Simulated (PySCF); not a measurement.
# C₃H₄FNOSi: NMR shielding calculation

System: C₃H₄FNOSi.
Method: GIAO HSE06/6-31G NMR shielding, non-relativistic, gas phase (PySCF 2.14.0).

Some settings of this run were made unusual or wrong on purpose. The geometry comes from this level: GFN2-xTB, altered.

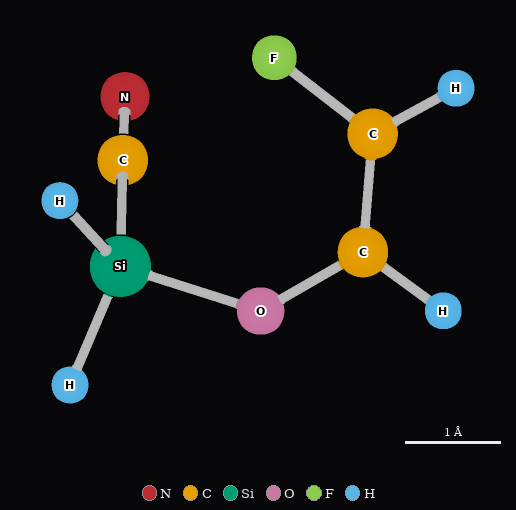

Fig. 1: The structure (ball-and-stick view, seen at a tilt).

The input:
```
{"job": {"kind": "nmr", "xc": "HSE06", "basis": "6-31G", "pop": false, "scf": {"aux": "sto-3g", "max_cycle": 95}}, "charge": 0, "multiplicity": 1}
N     -1.505592     2.608948     0.178528
C     -1.467362     1.498962     0.168536
Si    -1.406416    -0.316107     0.123909
O     -0.201136    -0.790848    -0.791971
C      1.086613    -0.647411    -0.728206
C      1.749988    -0.113564     0.233457
F      1.151809     0.355744     1.298186
H     -2.469132    -0.803083    -0.665436
H     -1.316062    -0.762900     1.462446
H      1.594838    -1.019532    -1.567314
H      2.787715    -0.007617     0.262684
```

The first line tells a small driver script what to run in PySCF; the rest is the geometry in Å.

Run on 1 CPU thread, shared host.

Launched with:
```bash
OMP_NUM_THREADS=1 python <driver script> task.json out
```

The program's output:
```
final grid: 100848 points
cycle   1  E = -639.4691797122  dE =  1.375e+00  |g| = 4.189e-01  |ddm| = 3.670e+00
cycle   2  E = -639.4492894031  dE =  1.989e-02  |g| = 5.616e-01  |ddm| = 9.967e-01
cycle   3  E = -639.5157639763  dE = -6.647e-02  |g| = 1.465e-01  |ddm| = 5.631e-01
cycle   4  E = -639.5194856247  dE = -3.722e-03  |g| = 7.679e-02  |ddm| = 1.481e-01
cycle   5  E = -639.5207298695  dE = -1.244e-03  |g| = 1.523e-02  |ddm| = 7.229e-02
cycle   6  E = -639.5207845472  dE = -5.468e-05  |g| = 7.202e-03  |ddm| = 2.702e-02
cycle   7  E = -639.5207977277  dE = -1.318e-05  |g| = 7.864e-04  |ddm| = 9.160e-03
cycle   8  E = -639.5207978984  dE = -1.708e-07  |g| = 1.254e-04  |ddm| = 1.128e-03
cycle   9  E = -639.5207979037  dE = -5.232e-09  |g| = 6.434e-05  |ddm| = 2.223e-04
cycle  10  E = -639.5207979049  dE = -1.247e-09  |g| = 2.054e-05  |ddm| = 7.651e-05
cycle  11  E = -639.5207979051  dE = -2.284e-10  |g| = 5.649e-06  |ddm| = 3.221e-05
converged SCF energy = -639.5207979051

GIAO shielding tensors (ppm)
atom      isotropic    diamagn.    paramagn.     s11        s22        s33       span
  0 N       27.459     327.810    -300.351   -115.166   -111.347    308.890    424.055
  1 C      133.765     272.204    -138.439     54.045     56.149    291.101    237.057
  2 Si     511.644     878.939    -367.295    451.072    519.604    564.256    113.183
  3 O      305.507     403.799     -98.292    221.783    296.830    397.909    176.126
  4 C      116.136     249.124    -132.988     54.015    141.478    152.913     98.899
  5 C      111.651     254.684    -143.033     54.507    139.501    140.946     86.439
  6 F      374.389     473.314     -98.926    317.492    351.545    454.129    136.636
  7 H       32.590      33.649      -1.058     27.435     30.669     39.667     12.232
  8 H       32.776      32.465       0.311     29.428     30.219     38.680      9.252
  9 H       33.411      34.075      -0.664     29.903     32.542     37.788      7.884
 10 H       33.303      34.125      -0.821     30.430     32.855     36.625      6.195
```

What the run reported:

- outcome: converged
- total energy: −639.520798 hartree
- HOMO: −6.29 eV
- LUMO: 0.01 eV
- dipole moment: 2.77 D
- isotropic shielding, N: 27.5 ppm
- isotropic shielding, C: 111.7 to 133.8 ppm
- isotropic shielding, Si: 511.6 ppm
- isotropic shielding, O: 305.5 ppm
- isotropic shielding, F: 374.4 ppm
- wall time: 5 s
- peak memory: 0.4 GiB

Some settings of this run were drawn to be unusual or wrong. It converged; results that depend on the unusual settings are not reference values.

Hardware: one thread of Arm Neoverse V2. The machine was shared with other jobs.
